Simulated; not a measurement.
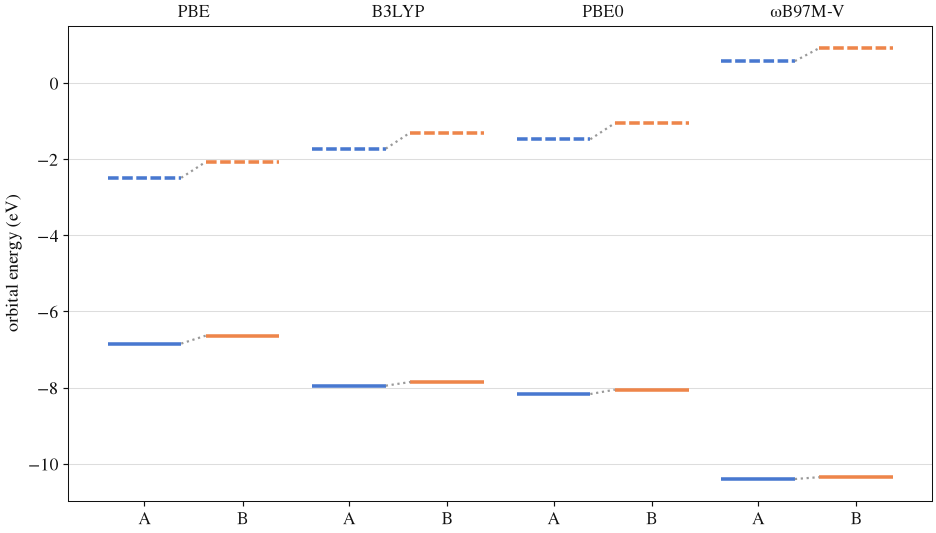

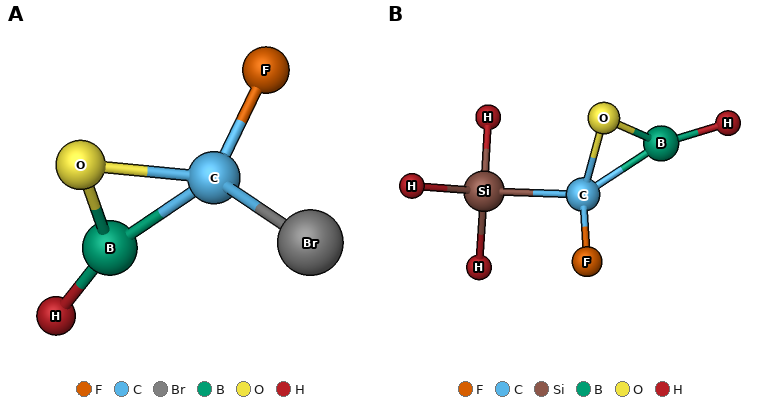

One change: A, CHBBrFO (SMILES F[C@]1(Br)BO1), becomes B, CH₄BFOSi (SMILES F[C@]1([SiH3])BO1). Br on C is replaced by SiH₃. HOMO (solid) and LUMO (dashed) computed in def2-TZVPP at PBE0-D4/def2-TZVP geometries, both minima by their frequencies, gas phase. Empty levels above zero depend strongly on the basis.

Question: What does the change do to HOMO and LUMO?

Answer: PBE: the HOMO rises by 0.21 eV, the LUMO rises by 0.42 eV, and the separation goes from 4.35 to 4.56 eV. B3LYP: the HOMO rises by 0.10 eV, the LUMO rises by 0.42 eV, and the separation goes from 6.22 to 6.55 eV. PBE0: the HOMO rises by 0.11 eV, the LUMO rises by 0.42 eV, and the separation goes from 6.69 to 7.00 eV. ωB97M-V: the HOMO rises by 0.05 eV, the LUMO rises by 0.34 eV, and the separation goes from 10.98 to 11.27 eV.

Question: Do the functionals agree on the effect?

Answer: They agree on the direction for both levels; the HOMO shift lies between 0.05 and 0.21 eV and the LUMO shift between 0.34 and 0.42 eV, while the separations themselves differ by up to 6.7 eV between functionals.
